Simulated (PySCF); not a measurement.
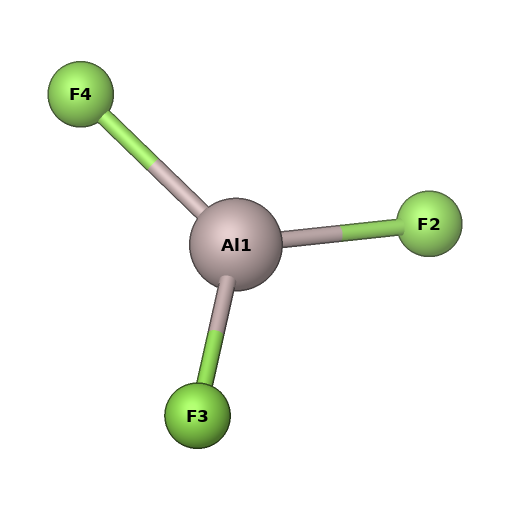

Computed geometry: PBE0-D3(BJ)/def2-SVP optimisation. No frequency run is at hand to confirm it as a minimum. Properties computed with B3LYP/pcJ-1 indirect spin-spin coupling, non-relativistic, gas phase (PySCF 2.14.0). Isotopes: 27Al, 19F.

Give the spin–spin coupling constants of these pairs, with the number of bonds between them: Al1/F4, Al1/F3, Al1/F2, F2/F3, F2/F4, F3/F4.

| pair | bonds apart | J (Hz) |
| --- | --- | --- |
| Al1, F4 | 1 | −255.1 |
| Al1, F3 | 1 | −255.1 |
| Al1, F2 | 1 | −255.4 |
| F2, F3 | 2 | −156.0 |
| F2, F4 | 2 | −156.0 |
| F3, F4 | 2 | −156.4 |

Density functionals are unreliable for couplings to fluorine, so those rows may be far off.

The B3LYP/pcJ-1 indirect spin-spin coupling run behind this (4 atoms in its input) took 4.4 s on one thread (processor not recorded).
